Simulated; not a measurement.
# 1T-ZnBr₂ 3 layers: how its atoms lie

1T-ZnBr₂ 3 layers; a = 3.744 Å in the plane. Cell and atoms were relaxed with PBE with D3(BJ) dispersion.

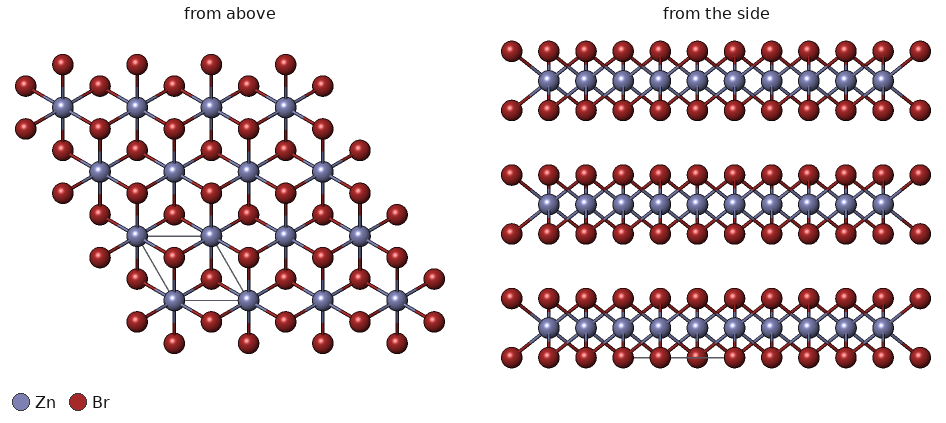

Three layers lie on one another. The gap between them, from the highest nuclei of one to the lowest of the next, measures 3.25 Å, and no bonds cross it. The closest atoms on its two sides are 3.91 Å apart. Each Zn has six Br neighbours, 2.62–2.63 Å away, at the corners of an octahedron. Seen from above, the upper and lower neighbours of Zn show at different places, turned by about 60°, which tells the octahedron from a prism.

The run (cell relaxation, PBE-D3(BJ), ZnBr2, 9 atoms, k-mesh 12×12×1, cutoff 420 eV) took 90 s on 4 threads of Intel Xeon Platinum 8488C (Sapphire Rapids), shared host.
